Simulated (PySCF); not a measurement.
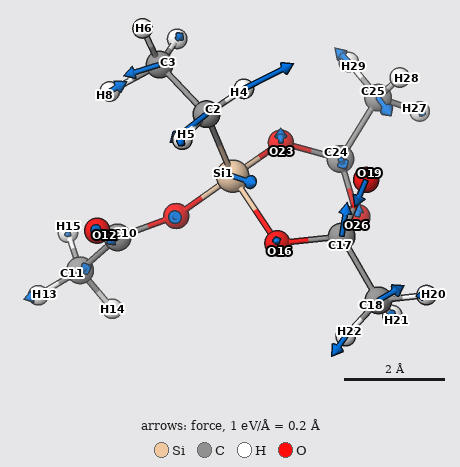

Starting geometry of C₈H₁₄O₆Si with the computed forces as blue arrows. The picture is a ball-and-stick view, seen face on.

The start comes from GFN2-xTB. Its atoms were then displaced at random by about 0.03 Å.

Theory: PySCF, PBE0-D3(BJ)/def2-SVP geometry optimisation, gas phase. 

Question: Is this structure relaxed? If not, where do the atoms go?

Answer: It isn't relaxed: the largest force vector, on an H atom, is 6.08 eV/Å. The final displacements have little in common with the starting forces (cosine between the two patterns 0.10). Over 18 geometry steps the energy falls by 33.8 kcal/mol. The atom that moves furthest after the best rigid fit is an O atom (0.65 Å). Largest moves by element: O 0.65 Å, H 0.55 Å, C 0.35 Å, Si 0.13 Å. Near-neighbour distances that change, for instance: C–H 0.977 → 1.103 Å, O–Si 1.595 → 1.692 Å, C–H 1.193 → 1.101 Å, O–Si 1.774 → 1.686 Å. Among the angles between lasting bonds that change: Si–O–C 130.8° → 120.8°, Si–C–H 112.9° → 105.8°, Si–O–C 133.3° → 126.5°. Among other motions, groups turn about O–Si by about 25°, C–O by about 25°, O–Si by about 20°.

Run time: the PBE0-D3(BJ)/def2-SVP geometry optimisation behind this (29 atoms in its input) took 10 min of wall time on 2 threads of Intel Xeon at 2.6 GHz, with a peak memory of 2.4 GiB. The host was shared, so the time is rough.
